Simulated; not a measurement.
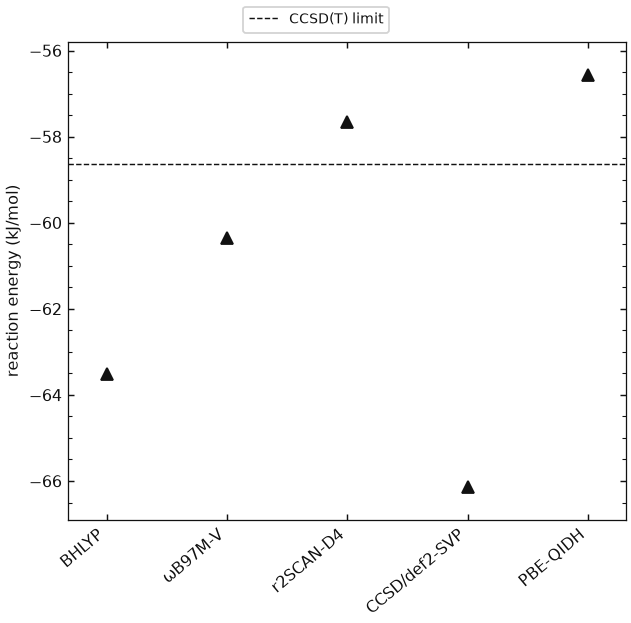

Electronic reaction energy of BHBrCl (ClBBr) + CH₄O (CO) → CH₄BBrO (COBBr) + HCl (Cl) (SMILES in brackets) at several levels (functionals in def2-TZVPP unless a basis is named), isolated molecules at PBE0-D4 triple-zeta geometries, minima by their frequencies, no zero-point or thermal terms. The line is frozen-core CCSD(T) at the basis limit (MP2 extrapolated from triple and quadruple zeta, plus CCSD(T) less MP2 in a smaller set). PBE-QIDH holds a correlation term that converges slowly with the basis, so part of the distance to the limit is basis error. No dispersion term is added to BHLYP and PBE-QIDH. The distance of CCSD/def2-SVP to the limit includes basis error.

Q: What do zero-point energy and temperature add?

A: Zero-point change −6.7 kJ/mol; at 298.15 K and 1 bar the CCSD(T) limit plus thermal terms gives an enthalpy of reaction of −63.5 and a free energy of −57.0 kJ/mol (harmonic PBE0-D4 modes, ideal gas).

Q: Which level comes closest to the line (CCSD(T) limit), and which misses most?

A: Closest r2SCAN-D4 (−57.7 kJ/mol), against −58.6 kJ/mol; farthest CCSD/def2-SVP (−66.1 kJ/mol).

Known limits of this run: no scalar relativity up to krypton; outer-core shells are correlated without core-valence functions, which makes the correlated values less sure; one conformer of each flexible molecule.
